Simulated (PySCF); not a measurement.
## Electronic structure of C$_{3}$H$_{11}$OSSi$_{2}$ (doublet) in real space

Input

```
{"job": {"kind": "epr", "basis": "pcH-1"}, "charge": 0, "multiplicity": 2}
C      3.448975    -0.760097     0.584164
C      2.042256    -0.879276     0.009993
Si     1.173785     0.804334    -0.226193
Si    -1.033790     0.726584    -0.778589
O     -1.714183     2.200456    -0.603272
S     -1.899265    -0.626524     0.702258
C     -3.655827    -0.316385     0.382843
H      4.076580    -0.147047    -0.058995
H      3.914005    -1.740176     0.677763
H      3.424456    -0.300114     1.569137
H      2.094182    -1.387600    -0.956379
H      1.435693    -1.511447     0.660502
H      2.016682     1.622499    -1.125774
H     -1.727935     0.380987    -2.022579
H     -1.612968     2.728434     0.183952
H     -4.214347    -0.792634     1.181883
H     -3.934057    -0.748944    -0.574200
H     -3.843001     0.753268     0.381828
```

Launched as:

```sh
OMP_NUM_THREADS=1 python probes_run.py task.json out
```

Geometry: GFN2-xTB.

Method: UKS B3LYP, pcH-1 on C H O S Si, non-relativistic, mean-field spin-orbit, GIAO (PySCF 2.14.0, density-fitted response routines).

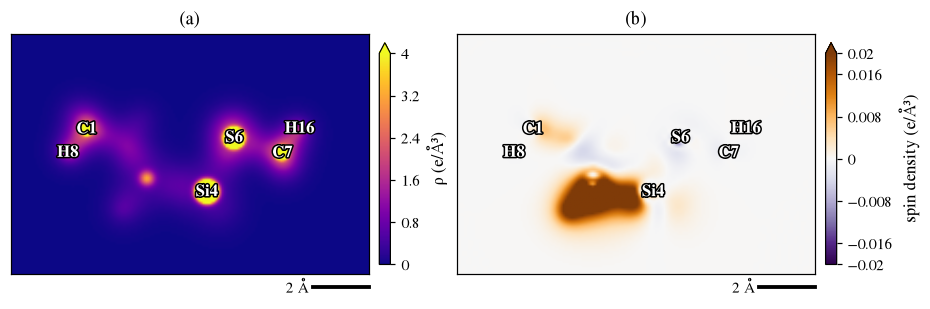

Figure 1. (a) total electron density; (b) spin density on the plane of atoms Si4, S6 and C7.

> What does the map show?

- The plane passes through C, Si, S and H nuclei.
- C–S (1.81 Å): the density is about 1.2 e/Å³ at the midpoint.
- Si–S (2.18 Å): ρ is about 0.8 e/Å³ halfway.
- The unpaired spin (1 electron) lies mostly on Si3 (about 0.7) and Si4 (about 0.1), in electrons by Hirshfeld's partition.

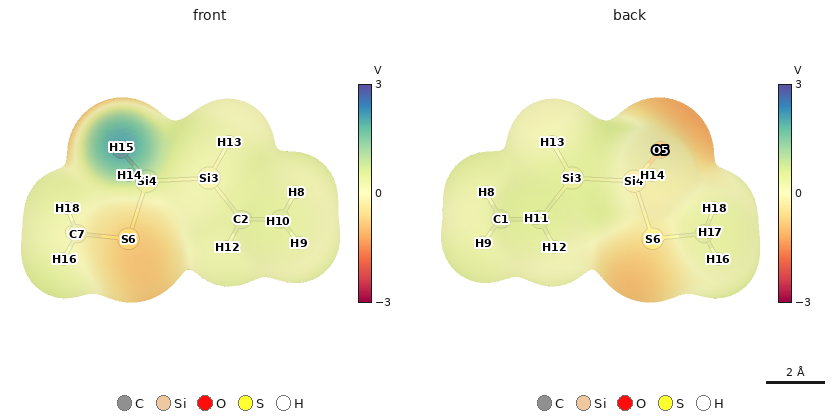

Figure 2. The electrostatic potential painted on the density surface at 0.001 e/bohr³, seen from the front and from behind; red is negative and blue positive.

> Which sites attract a positive test charge, and which a negative one?

A positive charge is drawn to the negative regions and a negative charge to the positive ones. The most negative region (about −1.2 V) lies over O5, the most positive (about +2.0 V) over H15. O5 is a likely acceptor of a hydrogen bond.

Cost: the PySCF run behind this (18 atoms in its input) took 2.5 min (wall time) on one thread of Arm Neoverse V1, with a peak memory of 1.1 GiB. The host was shared with other jobs.
